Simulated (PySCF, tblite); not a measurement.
# C3H8O: protonation, part 2 of 3

tblite 0.8.0 and PySCF 2.14.0. Atoms count from 0. The steps go on from the part before.

## (7) Geometry optimisation with GFN2-xTB

This step treats C3H9O+, `CC[OH+]C`.

Job settings and geometry (Å):

```
{"job": {"kind": "relax", "xc": "GFN2-xTB", "basis": "xTB"}, "charge": 1, "multiplicity": 1}
C      1.315900     0.611800     0.160700
C      0.499400    -0.668000     0.227000
O     -0.840400    -0.503900     0.496100
C     -1.590200    -0.013900    -0.617300
H      2.371800     0.400600     0.079100
H      1.137000     1.216300     1.067300
H      1.005700     1.236100    -0.711000
H      0.897100    -1.276100     1.093000
H      0.668900    -1.280800    -0.675500
H     -2.658200    -0.021500    -0.304200
H     -1.315000     0.995100    -0.906600
H     -1.481700    -0.691700    -1.483600
H     -1.101600     0.319800     1.023100
```

The log of the run:

```text
step      E/eV     max force
  0    -396.90535    3.509
  1    -397.16291    1.306
  2    -397.21329    1.078
  3    -397.28195    0.686
  4    -397.31464    0.657
  5    -397.34529    0.331
  6    -397.35591    0.217
  7    -397.36142    0.178
  8    -397.36514    0.155
  9    -397.36643    0.092
 10    -397.36708    0.091
 11    -397.36787    0.085
 12    -397.36864    0.099
 13    -397.36913    0.066
 14    -397.36939    0.038
 15    -397.36962    0.052
 16    -397.36994    0.071
 17    -397.37027    0.075
 18    -397.37053    0.047
 19    -397.37073    0.034
 20    -397.37091    0.036
 21    -397.37107    0.045
 22    -397.37117    0.029
 23    -397.37123    0.021
 24    -397.37127    0.021
 25    -397.37131    0.020
 26    -397.37134    0.016
 27    -397.37137    0.013
 28    -397.37140    0.017
 29    -397.37144    0.025
 30    -397.37150    0.031
 31    -397.37157    0.024
 32    -397.37162    0.017
 33    -397.37167    0.020
 34    -397.37172    0.024
 35    -397.37177    0.025
 36    -397.37181    0.015
 37    -397.37184    0.013
 38    -397.37186    0.013
 39    -397.37188    0.014
 40    -397.37190    0.012
 41    -397.37191    0.010
 42    -397.37192    0.009
```

The steps of the relaxation: (not every step is listed)

| step | energy from step 0 (eV) | largest force (eV/Å) |
| --- | --- | --- |
| 0 | 0.0000 | 3.5089 |
| 1 | -0.2576 | 1.3060 |
| 2 | -0.3079 | 1.0784 |
| 3 | -0.3766 | 0.6864 |
| 4 | -0.4093 | 0.6569 |
| 5 | -0.4399 | 0.3312 |
| 6 | -0.4506 | 0.2174 |
| 7 | -0.4561 | 0.1784 |
| 8 | -0.4598 | 0.1550 |
| 10 | -0.4617 | 0.0914 |
| 12 | -0.4633 | 0.0987 |
| 14 | -0.4640 | 0.0381 |
| 16 | -0.4646 | 0.0712 |
| 18 | -0.4652 | 0.0468 |
| 20 | -0.4656 | 0.0357 |
| 22 | -0.4658 | 0.0292 |
| 24 | -0.4659 | 0.0208 |
| 26 | -0.4660 | 0.0163 |
| 28 | -0.4660 | 0.0166 |
| 30 | -0.4662 | 0.0314 |
| 32 | -0.4663 | 0.0173 |
| 34 | -0.4664 | 0.0238 |
| 36 | -0.4665 | 0.0148 |
| 37 | -0.4665 | 0.0128 |
| 38 | -0.4665 | 0.0133 |
| 39 | -0.4665 | 0.0143 |
| 40 | -0.4665 | 0.0117 |
| 41 | -0.4666 | 0.0103 |
| 42 | -0.4666 | 0.0088 |

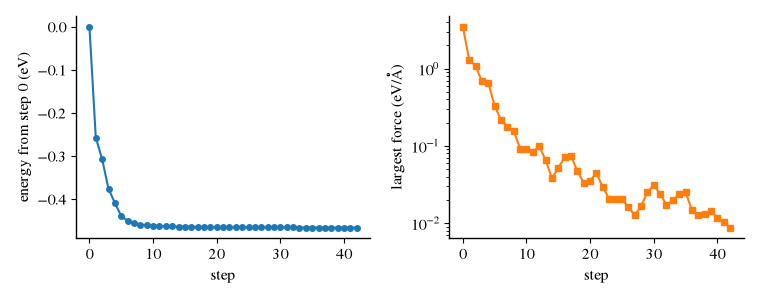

Energy and largest force along the relaxation.

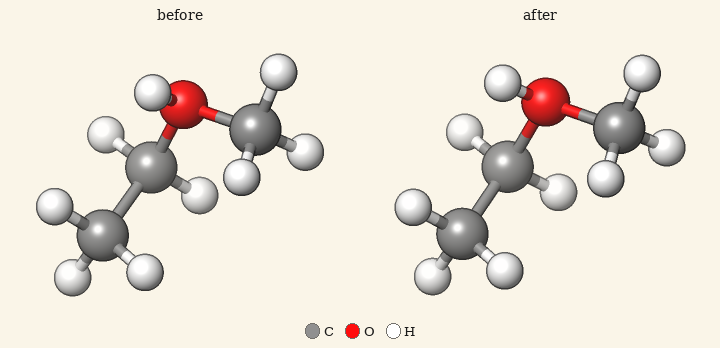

Before and after, at one scale.

Close pairs (by a distance rule), those that changed most:

| bond | before (Å) | after (Å) | change (Å) |
| --- | --- | --- | --- |
| C1–O2 | 1.376 | 1.475 | +0.098 |
| C1–H7 | 1.130 | 1.093 | -0.038 |
| O2–H12 | 1.012 | 0.981 | -0.031 |
| C0–H6 | 1.116 | 1.087 | -0.029 |
| C3–H9 | 1.113 | 1.089 | -0.024 |
| O2–C3 | 1.429 | 1.450 | +0.021 |
| C3–H11 | 1.105 | 1.089 | -0.016 |
| C0–H5 | 1.104 | 1.089 | -0.016 |

The end geometry stands in the next job.

## (8) Harmonic vibrations with GFN2-xTB

Job settings and geometry (Å):

```
{"job": {"kind": "ir", "xc": "GFN2-xTB", "basis": "xTB"}, "charge": 1, "multiplicity": 1}
C      1.308122     0.640574     0.159464
C      0.555545    -0.665404     0.255325
O     -0.891423    -0.481981     0.471918
C     -1.642391     0.003387    -0.669148
H      2.369034     0.422869     0.068954
H      1.174097     1.244595     1.055104
H      1.020799     1.218672    -0.714982
H      0.891270    -1.257115     1.110193
H      0.653723    -1.263835    -0.651541
H     -2.691669     0.039588    -0.379289
H     -1.311019     0.989001    -0.993844
H     -1.523158    -0.715419    -1.478646
H     -1.004209     0.148853     1.214603
```

The log of the run:

```text
mode    cm-1     km/mol
  1      78.0      4.88
  2     188.5      1.30
  3     234.3      0.07
  4     338.1      8.42
  5     420.1      2.66
  6     786.1    118.22
  7     795.1     44.91
  8     845.7     55.73
  9     957.2     24.63
 10    1003.5     73.10
 11    1040.1      5.49
 12    1089.5      3.26
 13    1122.9     20.06
 14    1164.2      1.47
 15    1216.7      6.02
 16    1248.6     64.97
 17    1296.3     18.74
 18    1389.7     16.03
 19    1410.4     17.77
 20    1424.2     28.18
 21    1427.4     35.83
 22    1437.0     19.29
 23    1464.8     10.65
 24    1477.1     23.61
 25    3003.7      0.49
 26    3020.6      0.85
 27    3039.0      0.61
 28    3043.8      6.10
 29    3051.5      4.17
 30    3056.7      2.57
 31    3060.4      5.09
 32    3072.6      2.19
 33    3234.8     92.41
ZPE 307.669  H(298)-E 325.527  G(298)-E 233.807 kJ/mol  S 307.63 J/(mol K)
```

The strongest bands and the atoms that carry them (share of the mass-weighted mode):

| cm⁻¹ | km/mol | atoms |
| --- | --- | --- |
| 786 | 118.2 | O2 33 %, C1 27 %, H12 12 % |
| 795 | 44.9 | H12 34 %, H7 16 %, H8 12 %, H6 12 % |
| 846 | 55.7 | H12 25 %, H5 16 %, H8 15 % |
| 1004 | 73.1 | H4 30 %, C0 18 %, C1 18 %, H8 10 % |
| 1249 | 65.0 | H12 45 %, H7 26 %, O2 12 % |
| 1424 | 28.2 | H10 44 %, H11 23 %, H9 15 % |
| 1427 | 35.8 | H9 30 %, H11 25 %, H10 11 % |
| 3235 | 92.4 | H12 94 % |

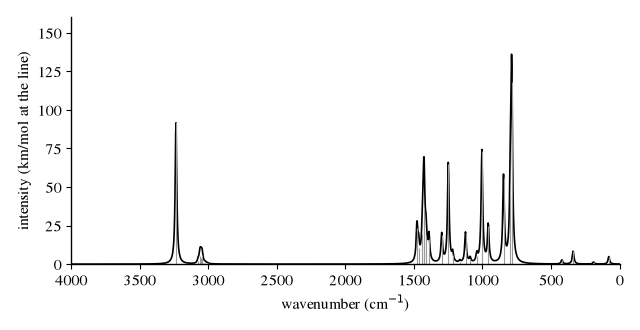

The infrared spectrum from these modes, unscaled. Lines are broadened to a width of 14 cm⁻¹ (Lorentzian).

## (9) Optimising the geometry at PBE0-D3(BJ)/def2-SVP

This step treats C3H9O+, `CC[OH+]C`.

The job, as its differences from that of step 8:

```diff
@@ -1,2 +1,2 @@
-{"job": {"kind": "ir", "xc": "GFN2-xTB", "basis": "xTB"}, "charge": 1, "multiplicity": 1}
+{"job": {"xc": "PBE0", "basis": "def2-SVP", "d3": "d3bj", "grid": 1, "kind": "geom"}, "charge": 1, "multiplicity": 1}
 C      1.308122     0.640574     0.159464
```

The log of the run:

```text
step   0  E = -194.29077058  max force = 0.022307
step   1  E = -194.29379670  max force = 0.004370
step   2  E = -194.29392587  max force = 0.001221
step   3  E = -194.29395186  max force = 0.000510
step   4  E = -194.29395891  max force = 0.000234
optimisation converged
```

Wall time 12 s (1 thread of Arm Neoverse V2, shared host).

Step by step:

| step | energy from step 0 (eV) | largest force component (eV/Å) |
| --- | --- | --- |
| 0 | 0.0000 | 1.1471 |
| 1 | -0.0823 | 0.2247 |
| 2 | -0.0859 | 0.0628 |
| 3 | -0.0866 | 0.0262 |
| 4 | -0.0868 | 0.0120 |

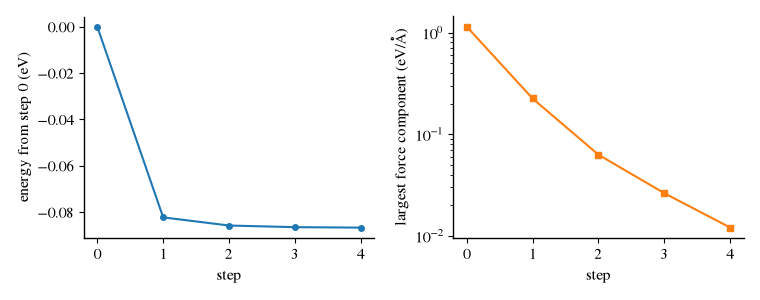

Energy and force, step by step.

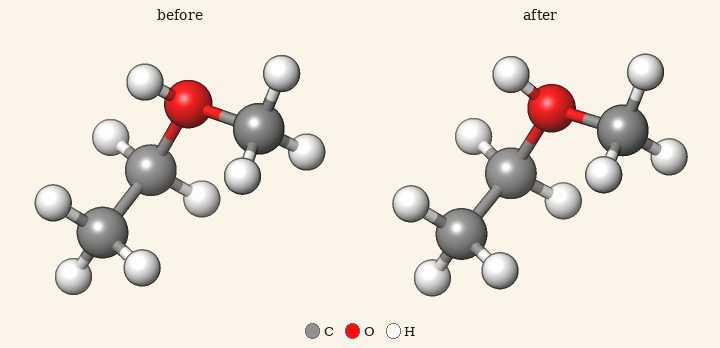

The geometry before (left) and after (right).

Distances of close pairs at the start and the end, largest changes first:

| bond | before (Å) | after (Å) | change (Å) |
| --- | --- | --- | --- |
| C1–O2 | 1.475 | 1.499 | +0.024 |
| C0–H4 | 1.087 | 1.101 | +0.014 |
| O2–C3 | 1.450 | 1.463 | +0.014 |
| C0–C1 | 1.510 | 1.498 | -0.013 |
| C0–H6 | 1.087 | 1.099 | +0.012 |
| C0–H5 | 1.089 | 1.101 | +0.012 |
| C3–H10 | 1.089 | 1.097 | +0.008 |
| C1–H8 | 1.091 | 1.098 | +0.007 |

The next job starts from the end point, and lists it.

| at the end point | value |
| --- | --- |
| point group (found at 0.08 Å tolerance) | C1 |
| rotational constants (GHz, main isotopes) | 15.129, 4.666, 4.150 |

## (10) Harmonic vibrations (C3H9O+): PBE0-D3(BJ)/def2-SVP

Job settings and geometry (Å):

```
{"job": {"xc": "PBE0", "basis": "def2-SVP", "d3": "d3bj", "grid": 2, "kind": "hessian"}, "charge": 1, "multiplicity": 1}
C      1.341740     0.645262     0.184170
C      0.596035    -0.651972     0.248738
O     -0.880911    -0.457217     0.415116
C     -1.679164     0.033332    -0.708830
H      2.413101     0.407092     0.095505
H      1.221374     1.242484     1.100823
H      1.072872     1.251207    -0.692591
H      0.859610    -1.277363     1.111788
H      0.664562    -1.258869    -0.663264
H     -2.725001    -0.011636    -0.385060
H     -1.373964     1.054249    -0.969328
H     -1.504906    -0.667440    -1.532256
H     -1.096532    -0.002984     1.250045
```

The log of the run:

```text
coarse grid: 9928 points
cycle   1  E = -194.2370926843  dE =  4.524e-01  |g| = 3.088e-01  |ddm| = 3.196e+00
cycle   2  E = -194.2464956553  dE = -9.403e-03  |g| = 2.478e-01  |ddm| = 5.782e-01
cycle   3  E = -194.2599607639  dE = -1.347e-02  |g| = 4.975e-02  |ddm| = 2.209e-01
cycle   4  E = -194.2604367495  dE = -4.760e-04  |g| = 1.636e-02  |ddm| = 4.206e-02
cycle   5  E = -194.2604844268  dE = -4.768e-05  |g| = 5.352e-03  |ddm| = 1.471e-02
cycle   6  E = -194.2604899793  dE = -5.552e-06  |g| = 5.444e-04  |ddm| = 3.995e-03
final grid: 93184 points
cycle   7  E = -194.2939996178  dE = -2.329e-05  |g| = 1.014e-02  |ddm| = 2.142e-02
cycle   8  E = -194.2939848107  dE =  1.481e-05  |g| = 1.361e-02  |ddm| = 1.553e-02
cycle   9  E = -194.2940214158  dE = -3.661e-05  |g| = 1.201e-03  |ddm| = 8.619e-03
cycle  10  E = -194.2940217329  dE = -3.170e-07  |g| = 1.070e-04  |ddm| = 1.008e-03
cycle  11  E = -194.2940217351  dE = -2.241e-09  |g| = 2.411e-05  |ddm| = 9.601e-05
cycle  12  E = -194.2940217352  dE = -1.185e-10  |g| = 9.391e-06  |ddm| = 2.767e-05
cycle  13  E = -194.2940217353  dE = -2.177e-11  |g| = 1.149e-06  |ddm| = 8.614e-06
converged SCF energy = -194.2940217353

mode    cm-1
  1      71.0
  2     168.0
  3     245.3
  4     329.0
  5     425.2
  6     614.6
  7     756.9
  8     809.5
  9     949.4
 10     988.9
 11    1091.0
 12    1125.1
 13    1168.6
 14    1216.6
 15    1315.3
 16    1374.6
 17    1402.8
 18    1429.8
 19    1446.7
 20    1458.9
 21    1463.2
 22    1472.7
 23    1475.1
 24    1480.6
 25    3070.7
 26    3102.6
 27    3135.5
 28    3168.5
 29    3180.3
 30    3214.1
 31    3239.9
 32    3249.4
 33    3739.5
ZPE 319.280  H(298)-E 337.389  G(298)-E 245.105 kJ/mol  S 309.52 J/(mol K)
```

Wall time 2.1 min (1 thread of Arm Neoverse V2, shared host); peak memory 1.5 GiB.

Zero-point energy 319.28 kJ/mol (xTB gave 307.67).

## (11) Single point (C₃H₉O+): wB97X-D3(BJ)/def2-TZVP

Geometry: PBE0-D3(BJ)/def2-SVP.

The job, as its differences from that of step 10:

```diff
@@ -1,2 +1,2 @@
-{"job": {"xc": "PBE0", "basis": "def2-SVP", "d3": "d3bj", "grid": 2, "kind": "hessian"}, "charge": 1, "multiplicity": 1}
+{"job": {"kind": "sp", "xc": "wB97X", "basis": "def2-TZVP", "d3": "d3bj", "grid": 2}, "charge": 1, "multiplicity": 1}
 C      1.341740     0.645262     0.184170
```

The log of the run:

```text
coarse grid: 9928 points
cycle   1  E = -194.7881022295  dE =  6.436e-01  |g| = 3.903e-01  |ddm| = 2.208e+00
cycle   2  E = -194.8202325571  dE = -3.213e-02  |g| = 2.248e-01  |ddm| = 4.554e-01
cycle   3  E = -194.8299924613  dE = -9.760e-03  |g| = 4.392e-02  |ddm| = 1.295e-01
cycle   4  E = -194.8303427584  dE = -3.503e-04  |g| = 2.272e-02  |ddm| = 4.660e-02
cycle   5  E = -194.8304293355  dE = -8.658e-05  |g| = 4.082e-03  |ddm| = 1.394e-02
cycle   6  E = -194.8304332549  dE = -3.919e-06  |g| = 8.926e-04  |ddm| = 5.445e-03
final grid: 93184 points
cycle   7  E = -194.8226757964  dE = -4.761e-05  |g| = 5.770e-03  |ddm| = 2.399e-02
cycle   8  E = -194.8226761448  dE = -3.484e-07  |g| = 5.774e-03  |ddm| = 4.703e-03
cycle   9  E = -194.8226813623  dE = -5.218e-06  |g| = 4.395e-04  |ddm| = 2.264e-03
cycle  10  E = -194.8226813980  dE = -3.564e-08  |g| = 1.736e-04  |ddm| = 3.747e-04
cycle  11  E = -194.8226814054  dE = -7.419e-09  |g| = 2.045e-05  |ddm| = 1.327e-04
converged SCF energy = -194.8226814054
```

Run time: 6 s. Hardware: 1 thread of Arm Neoverse V2, shared host; peak memory 0.65 GiB.

## (12) Single point (C3H8O): wB97X-D3(BJ)/def2-TZVP in methanol

Geometry: PBE0-D3(BJ)/def2-SVP.

Job settings and geometry (Å):

```
{"job": {"kind": "sp", "xc": "wB97X", "basis": "def2-TZVP", "d3": "d3bj", "grid": 2, "solvent": "methanol"}, "charge": 0, "multiplicity": 1}
C      1.299651     0.617949     0.165967
C      0.510168    -0.676681     0.250065
O     -0.857811    -0.496301     0.492932
C     -1.587723    -0.028488    -0.596668
H      2.374980     0.404391     0.067778
H      1.148048     1.218011     1.076033
H      1.005257     1.230252    -0.700039
H      0.885676    -1.285155     1.088023
H      0.659872    -1.273979    -0.674262
H     -2.648882    -0.018821    -0.309539
H     -1.308101     0.999110    -0.899770
H     -1.473226    -0.684963    -1.483448
```

The log of the run:

```text
final grid: 87808 points
cycle   1  E = -194.5040468167  dE = -4.675e-04  |g| = 1.563e-02  |ddm| = 8.499e-02
cycle   2  E = -194.5040784580  dE = -3.164e-05  |g| = 1.516e-02  |ddm| = 3.244e-02
cycle   3  E = -194.5041156636  dE = -3.721e-05  |g| = 1.924e-03  |ddm| = 8.859e-03
cycle   4  E = -194.5041177266  dE = -2.063e-06  |g| = 6.737e-04  |ddm| = 7.846e-03
cycle   5  E = -194.5041179243  dE = -1.976e-07  |g| = 1.895e-04  |ddm| = 2.557e-03
cycle   6  E = -194.5041179363  dE = -1.200e-08  |g| = 3.498e-05  |ddm| = 4.343e-04
cycle   7  E = -194.5041179371  dE = -8.703e-10  |g| = 6.246e-06  |ddm| = 2.115e-04
converged SCF energy = -194.5041179371
```

Run time: 5.5 s. Hardware: 1 thread of Arm Neoverse V2, shared host; peak memory 0.68 GiB.

(Part 2 of 3 ends here.)
